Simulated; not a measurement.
# Al7BN8 (wurtzite Al7BN8): relaxing cell and atoms and relaxing the atoms

The task, for Al7BN8 (wurtzite Al7BN8): 6 runs in a chain (relaxing cell and atoms and relaxing the atoms).

Method: DFT r2SCAN, scalar-relativistic, plane waves, PAW.

### Step 1. The system as given

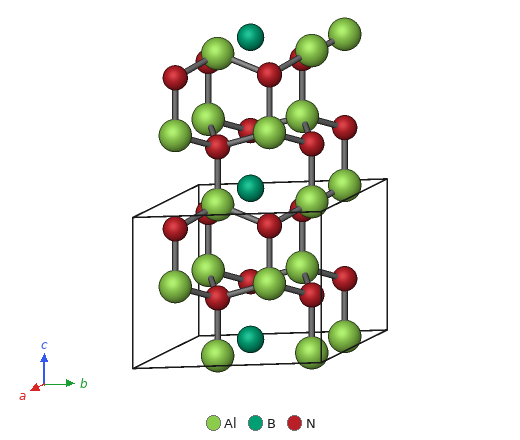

The starting structure, seen slightly off an axis (aluminium green, boron teal, nitrogen red). 1×1×2 cells are drawn. Atoms on the faces are drawn again on the opposite ones.

Structure file:

```cif
data_structure
_symmetry_space_group_name_H-M 'P3m1'
_symmetry_Int_Tables_number 156
_cell_length_a 6.1200
_cell_length_b 6.1200
_cell_length_c 4.9200
_cell_angle_alpha 90.000
_cell_angle_beta 90.000
_cell_angle_gamma 120.000
_cell_volume 159.59
loop_
_atom_site_label
_atom_site_type_symbol
_atom_site_symmetry_multiplicity
_atom_site_Wyckoff_symbol
_atom_site_fract_x
_atom_site_fract_y
_atom_site_fract_z
_atom_site_occupancy
Al1 Al 3 d 0.16667 0.83333 0.50000 1
Al2 Al 3 d 0.00000 0.50000 0.00000 1
Al3 Al 1 c 0.66667 0.33333 0.50000 1
B1 B 1 a 0.00000 0.00000 0.00000 1
N1 N 1 a 0.00000 0.00000 0.38200 1
N2 N 3 d 0.16667 0.83333 0.88200 1
N3 N 3 d 0.00000 0.50000 0.38200 1
N4 N 1 c 0.66667 0.33333 0.88200 1
```

### Step 2. Relaxing cell and atoms: Al7BN8 (wurtzite Al7BN8), no spin

input.yaml

```yaml
crystal:
  lattice:
    - [6.12, 0.0, 0.0]
    - [-3.06, 5.3000754712, 0.0]
    - [0.0, 0.0, 4.92]
  atoms:
    - { symbol: Al, position: [0.3333333333, 0.1666666667, 0.5] }
    - { symbol: Al, position: [0.1666666667, 0.8333333333, 0.0] }
    - { symbol: Al, position: [0.3333333333, 0.6666666667, 0.5] }
    - { symbol: Al, position: [0.6666666667, 0.3333333333, 0.0] }
    - { symbol: Al, position: [0.8333333333, 0.1666666667, 0.5] }
    - { symbol: Al, position: [0.6666666667, 0.8333333333, 0.0] }
    - { symbol: Al, position: [0.8333333333, 0.6666666667, 0.5] }
    - { symbol: B, position: [0.1666666667, 0.3333333333, 0.0] }
    - { symbol: "N", position: [0.1666666667, 0.3333333333, 0.382] }
    - { symbol: "N", position: [0.3333333333, 0.1666666667, 0.882] }
    - { symbol: "N", position: [0.1666666667, 0.8333333333, 0.382] }
    - { symbol: "N", position: [0.3333333333, 0.6666666667, 0.882] }
    - { symbol: "N", position: [0.6666666667, 0.3333333333, 0.382] }
    - { symbol: "N", position: [0.8333333333, 0.1666666667, 0.882] }
    - { symbol: "N", position: [0.6666666667, 0.8333333333, 0.382] }
    - { symbol: "N", position: [0.8333333333, 0.6666666667, 0.882] }
scf:
  occupations: { method: fixed }
output:
  forces: true
  stress: true
  eigenvalues: true
hamiltonian:
  xc: r2scan
kpoints:
  mp_grid: { grid: [4, 4, 5] }
relax:
  f_tol: 0.01
  max_steps: 60
  cell: { stress_tol: 0.05 }
```

On the command line:

```sh
> dft run input.yaml --threads 8 --pin off --max-ram 20480MiB --backend cpu --events-out ev --progress --plain --runs-dir out
```

Output:

```text
Warning: RAYON_NUM_THREADS=8 ignored (pool sized by the plan → 8); use --threads N
Engine: dft, x86_64-unknown-linux-gnu
Pseudopotentials: kind: paw
Pseudopotential: Al, paw, valence charge 3, recommended cutoff 500 eV (meta_gga), Al.paw
Pseudopotential: B, paw, valence charge 3, recommended cutoff 500 eV (meta_gga), B.paw
Pseudopotential: N, paw, valence charge 5, recommended cutoff 500 eV (meta_gga), N.paw
Functional definition: r2SCAN
  parameter k0 = 0.174
  parameter k1 = 0.065
  parameter a1 = 4.9479
  exchange = r2scan_x(k0 = k0, k1 = k1, a1 = a1)
  correlation = r2scan_c
Crystal: 16 atoms, lattice volume = 159.587 Å³
Basis set: ecut = 500 eV, 4037 PW (Γ), exchange–correlation on 180×180×144 points (64 copies of the dense FFT grid, shifted against one another)
Bands: 48, of which v1, the nominal top of the filled ones, is band 32 counted from 1 (31 counted from 0)
Symmetry: 6 space group operations
Space group: P3m1 (ITA 156), of the structure as read, at distance tolerance 5.4e-5 Å
k-points: 14 of 80 (time reversal used)
Non-local potential: Al, projectors of the file, l = 0: 2, l = 1: 2, l = 2: 1
Non-local potential: B, projectors of the file, l = 0: 2, l = 1: 2, l = 2: 1
Non-local potential: N, projectors of the file, l = 0: 2, l = 1: 2, l = 2: 1
PAW form: soft (Blöchl's): semilocal exchange-correlation on the pseudo side does not see the compensation charge
PAW frozen core: Al, regenerated for the run's functional (the file was generated under x = pbe(κ = 0.804, μ = 0.2195149727645171), c = pbe(β = 0.06672455060314922))
PAW frozen core: B, regenerated for the run's functional (the file was generated under x = pbe(κ = 0.804, μ = 0.2195149727645171), c = pbe(β = 0.06672455060314922))
PAW frozen core: N, regenerated for the run's functional (the file was generated under x = pbe(κ = 0.804, μ = 0.2195149727645171), c = pbe(β = 0.06672455060314922))
PAW one-centre angular grid: Al, 302 points (default); XC on 160 Gauss nodes
PAW one-centre angular grid: B, 302 points (default); XC on 160 Gauss nodes
PAW one-centre angular grid: N, 302 points (default); XC on 160 Gauss nodes
Initial density: superposition of atomic densities (neutral atoms: chi_scale 0, normalization atom), corrected by the library's trained network
Initial wavefunctions: pseudopotential atomic-orbital guess
Functional: x = r2scan, c = r2scan; τ floored in thin density (d = 2e-4 eV/Å³)
SCF iter   1: F=—  HF=-7039.637076 eV  |F-HF|=—  |Δ(HF+E_count)|=         —  Δρ=7.17e-3  dr2=7.99e-2  dr2_τ=1.28e0  ethr=1.77e-3  ⟨swp⟩=4.6  Hψ=2565  notcnv=0  defer=184
preconditioner: auto → Resta (q_TF=auto, 2.343 Å⁻¹)  ε∞=3.7  [insulator: Δε(μ)=4.329 eV  Ē_g=14.250 eV  n_scr=26 (ndim 8)  ℏωp=23.5 eV  f_vac=0.000  ε∞_Penn≈3.7]
SCF iter   2: F=—  HF=-7040.193446 eV  |F-HF|=—  |Δ(HF+E_count)|=   5.56e-1  Δρ=5.14e-3  dr2=3.09e-2  dr2_τ=8.70e-4  ethr=1.25e-4  ⟨swp⟩=3.0  Hψ=1302  notcnv=0  defer=195
SCF iter   3: F=—  HF=-7040.188905 eV  |F-HF|=—  |Δ(HF+E_count)|=   4.54e-3  Δρ=1.21e-3  dr2=2.03e-3  dr2_τ=2.94e-4  ethr=4.83e-5  ⟨swp⟩=2.1  Hψ=916  notcnv=0  defer=196
SCF iter   4: F=—  HF=-7040.188720 eV  |F-HF|=—  |Δ(HF+E_count)|=   1.85e-4  Δρ=4.48e-4  dr2=3.01e-4  dr2_τ=7.26e-5  ethr=3.18e-6  ⟨swp⟩=2.0  Hψ=1025  notcnv=0  defer=196
SCF iter   5: F=—  HF=-7040.188660 eV  |F-HF|=—  |Δ(HF+E_count)|=   6.01e-5  Δρ=1.34e-4  dr2=3.23e-5  dr2_τ=1.17e-6  ethr=4.70e-7  ⟨swp⟩=2.2  Hψ=861  notcnv=0  defer=147
SCF iter   6: F=—  HF=-7040.188627 eV  |F-HF|=—  |Δ(HF+E_count)|=   3.31e-5  Δρ=3.98e-5  dr2=2.12e-6  dr2_τ=2.76e-7  ethr=5.04e-8  ⟨swp⟩=2.0  Hψ=1009  notcnv=0  defer=121
SCF iter   7: F=—  HF=-7040.188627 eV  |F-HF|=—  |Δ(HF+E_count)|=  9.72e-10  Δρ=8.29e-6  dr2=1.04e-7  dr2_τ=9.53e-9  ethr=3.32e-9  ⟨swp⟩=2.0  Hψ=929  notcnv=0  defer=121
SCF iter   8: F=-7040.188627 eV  HF=-7040.188627 eV  |F-HF|=1.66e-8  |Δ(HF+E_count)|=   1.66e-8  Δρ=3.92e-6  dr2=2.51e-8  dr2_τ=3.99e-9  ethr=1.56e-10  ⟨swp⟩=15.5  Hψ=3858  notcnv=0
SCF 1 converged in 8 iterations: F = -7040.188627 eV  dr2 = 2.51e-8
relax step   1: F+E_penalty+E_count = -7040.18862726 eV  Δ(F+E_penalty+E_count) = +0.000e0 eV  max|allowed force component| = 3.032e0 eV/Å  Δτ_max = 0.0000 Å  P = -0.455 GPa  Ω = 159.587 Å³  (8 SCF iters, dr2 threshold 1.00e-7 eV, accepted)
[... from here on, the SCF cycles and remarks between the steps are left out ...]
relax step   2: F+E_penalty+E_count = -7041.21582528 eV  Δ(F+E_penalty+E_count) = -1.027e0 eV  max|allowed force component| = 1.688e0 eV/Å  Δτ_max = 0.1395 Å  P = +0.023 GPa  Ω = 157.349 Å³  energy of the carried Pulay correction = +5.731e-4 eV  (7 SCF iters, dr2 threshold 1.60e-6 eV, accepted)
relax step   3: F+E_penalty+E_count = -7041.30555352 eV  Δ(F+E_penalty+E_count) = -8.973e-2 eV  max|allowed force component| = 3.064e0 eV/Å  Δτ_max = 0.1534 Å  P = +2.815 GPa  Ω = 155.096 Å³  energy of the carried Pulay correction = +1.158e-3 eV  (7 SCF iters, dr2 threshold 1.60e-6 eV, accepted)
relax step   4: F+E_penalty+E_count = -7041.53001759 eV  Δ(F+E_penalty+E_count) = -2.245e-1 eV  max|allowed force component| = 5.947e-1 eV/Å  Δτ_max = 0.0918 Å  P = -0.545 GPa  Ω = 157.182 Å³  energy of the carried Pulay correction = +6.162e-4 eV  (6 SCF iters, dr2 threshold 1.60e-6 eV, accepted)
relax step   5: F+E_penalty+E_count = -7041.54606971 eV  Δ(F+E_penalty+E_count) = -1.605e-2 eV  max|allowed force component| = 1.156e-1 eV/Å  Δτ_max = 0.0253 Å  P = +0.017 GPa  Ω = 156.709 Å³  energy of the carried Pulay correction = +7.383e-4 eV  (5 SCF iters, dr2 threshold 1.60e-6 eV, accepted)
relax step   6: F+E_penalty+E_count = -7041.54706994 eV  Δ(F+E_penalty+E_count) = -1.000e-3 eV  max|allowed force component| = 2.217e-2 eV/Å  Δτ_max = 0.0044 Å  P = +0.035 GPa  Ω = 156.704 Å³  energy of the carried Pulay correction = +7.396e-4 eV  (4 SCF iters, dr2 threshold 8.35e-7 eV, accepted)
relax step   7: F+E_penalty+E_count = -7041.54715813 eV  Δ(F+E_penalty+E_count) = -8.819e-5 eV  max|allowed force component| = 2.941e-3 eV/Å  Δτ_max = 0.0011 Å  P = +0.005 GPa  Ω = 156.729 Å³  energy of the carried Pulay correction = +7.332e-4 eV  (5 SCF iters, dr2 threshold 3.07e-8 eV, accepted)
relax step   8: F+E_penalty+E_count = -7041.54645116 eV  Δ(F+E_penalty+E_count) = +7.070e-4 eV  max|allowed force component| = 2.963e-3 eV/Å  Δτ_max = 0.0000 Å  P = +0.006 GPa  Ω = 156.729 Å³  stress off target by 9.47e-3 GPa  SCF on the basis re-selected at this cell (its energy is not comparable with the rows above)  (4 SCF iters)
basis re-selected at this cell: Δ(F+E_penalty+E_count) = +7.070e-4 eV, ΔP = +0.001 GPa vs the last step (what re-selecting the basis moved, of the pressure what is left beyond the Pulay correction that the steps carried, after the strain that the cell walked since its last selection, with what the two solves' SCF thresholds leave and, on support functions, any second-order correction that the steps lacked; it is no measure of the basis error at this ecutwfc). This SCF's stress stands 9.47e-3 GPa from its target on what of the cell is left free (relax.cell.stress_tol is 5.00e-2 GPa) and its largest allowed force component is 2.96e-3 eV/Å (relax.f_tol is 1.00e-2 eV/Å): within both
SCF converged after 4 iterations
Free energy (F): -7041.546451 eV
Harris-Foulkes:  -7041.546451 eV  (|F-HF|=8.28e-11)
Internal energy: -7041.546451 eV  (E = F + TS)
E sigma→0 (E₀):  -7041.546451 eV
Fermi energy:    7.329194 eV
--- Per-component energies (eV) ---
  E_band       = 101.124827
  E_kinetic    = 1306.278948
  E_local      = -1796.191733  (includes V_loc(G=0)·N_el)
  E_nonlocal   = 436.168444
  E_hartree    = 625.900323
  E_xc         = -783.637240
  E_vxc        = -960.925132  (∫ρ·V_xc dr)
  E_paw        = -4426.749867  (= ΣΔE_a)
  E_vpaw       = -187.778471  (= ΣTr[D̂ρ^β])
  E_aug_tail   = 0.000146  (compensation charges beyond the density's cutoff)
  E_vtau       = 51.772041  (kinetic-family band-sum trace: ∫τ·v_τ [+ j·A + Jᵃ·Aᵃ] dr)
  E_ewald      = -2402.639758
  E_core_change = -0.675715  (= ΣΔE_core)
  E_smearing   = -0.000000  (= −TS)
  E_closure    = -0.000000  (closes the sum)
  Σ components = -7041.546451   (vs F -7041.546451, Δ=0.00e0)
--- Forces (eV/Å), atoms counted from 1 ---
  atom   1  Al     0.00053685    -0.00030995    -0.00019750
  atom   2  Al     0.00084526     0.00048801    -0.00110066
  atom   3  Al    -0.00000000     0.00061990    -0.00019750
  atom   4  Al     0.00000000    -0.00097602    -0.00110066
  atom   5  Al    -0.00053685    -0.00030995    -0.00019750
  atom   6  Al    -0.00084526     0.00048801    -0.00110066
  atom   7  Al    -0.00000000    -0.00000000    -0.00046554
  atom   8  B      0.00000000     0.00000000     0.00061493
  atom   9  N      0.00000000     0.00000000     0.00304283
  atom  10  N     -0.00146743     0.00084722     0.00018267
  atom  11  N     -0.00087535    -0.00050538     0.00016796
  atom  12  N      0.00000000    -0.00169444     0.00018267
  atom  13  N      0.00000000     0.00101076     0.00016796
  atom  14  N      0.00146743     0.00084722     0.00018267
  atom  15  N      0.00087535    -0.00050538     0.00016796
  atom  16  N     -0.00000000    -0.00000000     0.00092582
  max |Σ_I F_I| component: 1.28e-3 eV/Å
--- Stress (GPa, compression-positive) ---
        0.009467       0.000000       0.000000
        0.000000       0.009467      -0.000000
        0.000000      -0.000000       0.000087
  P = ⅓ Tr σ = 0.0063 GPa (0.063 kbar)
--- Band table (eV; the first three rows and the last of 14) ---
  k-point 0: bands = ["-9.2344", "-7.3532", "-6.8944", "-6.8944", "-6.8072", "-6.2605", "-6.2033", "-6.2033", "0.4330", "0.9567", "1.5833", "1.5833", "2.4692", "2.9398", "2.9398", "2.9782", "3.7928", "3.7928", "4.5032", "4.5032", "5.1680", "5.2653", "5.5369", "5.5369", "6.3168", "6.3168", "6.6080", "6.6080", "6.8127", "7.2022", "7.2022", "7.3292", "11.8936", "13.0571", "13.7066", "14.0109", "14.0109", "14.3117", "14.3117", "15.1141", "16.3286", "16.3286", "16.6950", "17.6644", "17.6644", "18.2967", "19.3932", "19.4297"]
[... 3 lines left out ...]
--- Relaxed structure (7 steps of the walk, 7 accepted, 1 SCFs on fresh bases) ---
  F+E_penalty+E_count = -7041.54645116 eV   max|allowed force component| = 2.963e-3 eV/Å   (the final SCF, on the basis selected at the relaxed cell)
  cell:  # Å, volume = 156.7290 Å³
    - [6.0981728711680985, -7.243322023306375e-33, 8.691986427967649e-34]
    - [-3.0490864355840492, 5.281172623100662, -3.0914130379889004e-34]
    - [6.987675363634402e-34, 1.1646125606057338e-34, 4.866528547930086]
  atoms:
    - { symbol: Al, position: [0.3286333202276996, 0.17136667977230036, 0.4971016882340708] }
    - { symbol: Al, position: [0.164918405518362, 0.832459202759181, 0.0009661796700544667] }
    - { symbol: Al, position: [0.3286333202276996, 0.6572666404553992, 0.4971016882340708] }
    - { symbol: Al, position: [0.6675407972408189, 0.3350815944816381, 0.000966179670054467] }
    - { symbol: Al, position: [0.8427333595446006, 0.17136667977230036, 0.4971016882340708] }
    - { symbol: Al, position: [0.6675407972408189, 0.832459202759181, 0.0009661796700544668] }
    - { symbol: Al, position: [0.8333333333333333, 0.6666666666666666, 0.5023098915729658] }
    - { symbol: B, position: [0.16666666666666666, 0.3333333333333333, 0.007815425565397494] }
    - { symbol: N, position: [0.16666666666666666, 0.3333333333333333, 0.33614589515580434] }
    - { symbol: N, position: [0.31721524206149965, 0.1827847579385003, 0.8896538592477629] }
    - { symbol: N, position: [0.16861755415104582, 0.834308777075523, 0.3872548913574842] }
    - { symbol: N, position: [0.31721524206149965, 0.6344304841229993, 0.8896538592477629] }
    - { symbol: N, position: [0.6656912229244771, 0.33138244584895427, 0.3872548913574842] }
    - { symbol: N, position: [0.8655695158770005, 0.1827847579385003, 0.8896538592477629] }
    - { symbol: N, position: [0.6656912229244771, 0.834308777075523, 0.3872548913574842] }
    - { symbol: N, position: [0.8333333333333333, 0.6666666666666666, 0.8847989321777153] }
```

It took 68 s on 8 threads of Intel Xeon at 2.50GHz (Skylake/Cascade Lake), shared host; peak memory 0.99 GiB.

The steps of the relaxation:

```csv
step,E - E(step 1) (eV/cell),largest force component (eV/Å),pressure (GPa),volume (Å³)
1,0.0000,3.0324,-0.45,159.59
2,-1.0272,1.6882,0.02,157.35
3,-1.1169,3.0640,2.82,155.10
4,-1.3414,0.5947,-0.55,157.18
5,-1.3574,0.1156,0.02,156.71
6,-1.3584,0.0222,0.03,156.70
7,-1.3585,0.0029,0.00,156.73
8,-1.3578,0.0030,0.01,156.73
```

Step 1 is the start. Step 8 repeats the geometry before it on a plane-wave basis chosen anew for that cell, so its energy need not be comparable with the rows above.

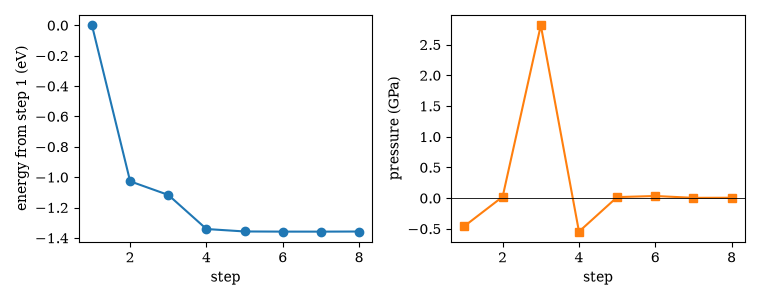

Energy and pressure along the relaxation.

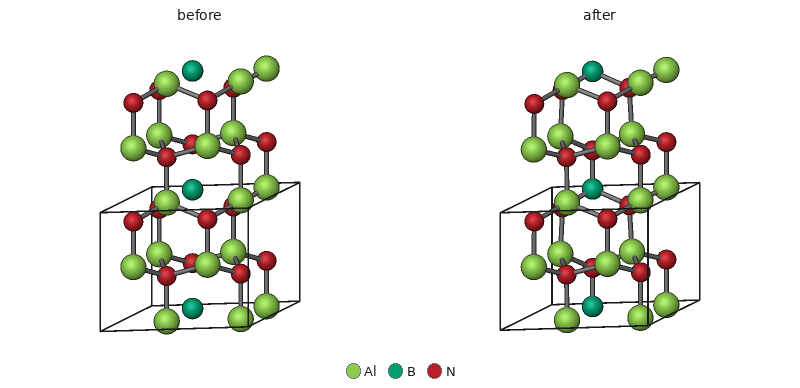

The structure before (left) and after (right) the relaxation, drawn at the same scale.

|  | before | after | change |
| --- | --- | --- | --- |
| a (Å) | 6.120 | 6.098 | -0.4 % |
| b (Å) | 6.120 | 6.098 | -0.4 % |
| c (Å) | 4.920 | 4.867 | -1.1 % |
| volume (Å³/atom) | 9.97 | 9.80 | -1.8 % |
| shortest distance (Å) | 1.860 | 1.598 | -14.1 % |
| space group (0.01 Å) | P3m1 | P3m1 | same |

Forces and stress were held to the start's 6 operations: a distortion of lower symmetry was not tested.

### Step 3. Relaxing the atoms

It takes the final geometry of step 2.

input.yaml

```yaml
crystal:
  lattice:
    - [6.0981728712, 0.0, 0.0]
    - [-3.0490864356, 5.2811726231, 0.0]
    - [0.0, 0.0, 4.8665285479]
  atoms:
    - { symbol: Al, position: [0.3286333202, 0.1713666798, 0.4971016882] }
    - { symbol: Al, position: [0.1649184055, 0.8324592028, 0.0009661797] }
    - { symbol: Al, position: [0.3286333202, 0.6572666405, 0.4971016882] }
    - { symbol: Al, position: [0.6675407972, 0.3350815945, 0.0009661797] }
    - { symbol: Al, position: [0.8427333595, 0.1713666798, 0.4971016882] }
    - { symbol: Al, position: [0.6675407972, 0.8324592028, 0.0009661797] }
    - { symbol: Al, position: [0.8333333333, 0.6666666667, 0.5023098916] }
    - { symbol: B, position: [0.1666666667, 0.3333333333, 0.0078154256] }
    - { symbol: "N", position: [0.1666666667, 0.3333333333, 0.3361458952] }
    - { symbol: "N", position: [0.3172152421, 0.1827847579, 0.8896538592] }
    - { symbol: "N", position: [0.1686175542, 0.8343087771, 0.3872548914] }
    - { symbol: "N", position: [0.3172152421, 0.6344304841, 0.8896538592] }
    - { symbol: "N", position: [0.6656912229, 0.3313824458, 0.3872548914] }
    - { symbol: "N", position: [0.8655695159, 0.1827847579, 0.8896538592] }
    - { symbol: "N", position: [0.6656912229, 0.8343087771, 0.3872548914] }
    - { symbol: "N", position: [0.8333333333, 0.6666666667, 0.8847989322] }
scf:
  occupations: { method: fixed }
output:
  forces: true
  stress: true
  eigenvalues: true
  polarization: { axes: [b3], string_points: 12 }
hamiltonian:
  xc: r2scan
kpoints:
  mp_grid: { grid: [4, 4, 5] }
relax:
  f_tol: 0.004
```

On the command line:

```sh
> dft run input.yaml --threads 8 --pin off --max-ram 20480MiB --backend cpu --events-out ev --progress --plain --runs-dir out
```

Output, shortened:

```text
Warning: output.stress: scf.convergence.dr2_threshold = 1.6e-8 eV (the default of a walk held to its f_tol) is looser than the 1.6e-9 eV advised for a printed stress (1e-10 eV for each atom of the cell: 16). What an SCF threshold leaves in a stress goes as its square root, and in the free [...]
Warning: RAYON_NUM_THREADS=8 ignored (pool sized by the plan → 8); use --threads N
[...]
Pseudopotentials: kind: paw
Pseudopotential: Al, paw, valence charge 3, recommended cutoff 500 eV (meta_gga), Al.paw
Pseudopotential: B, paw, valence charge 3, recommended cutoff 500 eV (meta_gga), B.paw
Pseudopotential: N, paw, valence charge 5, recommended cutoff 500 eV (meta_gga), N.paw
Functional definition: r2SCAN
[...]
Crystal: 16 atoms, lattice volume = 156.729 Å³
Basis set: ecut = 500 eV, 3977 PW (Γ), exchange–correlation on 180×180×144 points (64 copies of the dense FFT grid, shifted against one another)
Bands: 48, of which v1, the nominal top of the filled ones, is band 32 counted from 1 (31 counted from 0)
Symmetry: 6 space group operations
[...]
    - { symbol: N, position: [0.3172152420666666, 0.18278475793333332, 0.8896538592] }
    - { symbol: N, position: [0.16861755420000002, 0.8343087771, 0.38725489139999997] }
    - { symbol: N, position: [0.31721524206666657, 0.6344304841333333, 0.8896538592] }
    - { symbol: N, position: [0.6656912229, 0.3313824458, 0.38725489139999997] }
    - { symbol: N, position: [0.8655695158666665, 0.18278475793333332, 0.8896538592] }
    - { symbol: N, position: [0.6656912229000002, 0.8343087771, 0.38725489139999997] }
    - { symbol: N, position: [0.8333333333333335, 0.6666666666666666, 0.8847989322] }
--- Formal polarisation (Berry phase): one branch of a lattice of values; only differences between neighbouring runs are physical ---
  axis  mesh            electronic          ionic      p = total  spread (rad)  least overlap  resolved gap  δp at fixed H ≤   (phases in cycles; p mod 1; gap in eV; gap and δp judge the states as solved, not the mesh's step, its correction or the SCF's stop)
  b3    4×4×12         -0.43836221    31.27134216    30.83297995      0.066963         0.9859        4.5637           2.9e-6
  quantum along a1:   0.03890903 e/Å² =    62.339133 µC/cm²
  quantum along a2:   0.03890903 e/Å² =    62.339133 µC/cm²
  quantum along a3:   0.03105059 e/Å² =    49.748535 µC/cm²
```

Wall time 30 s (8 threads of Intel Xeon at 2.50GHz (Skylake/Cascade Lake), shared host); peak memory 1.2 GiB.

Step by step:

```
step  energy from step 1 (eV/cell)  largest force component (eV/Å)
   1                        0.0000                          0.0029
   2                        0.0000                          0.0030
```

Step 1 is the start.

(Part 1 of 2 ends here.)
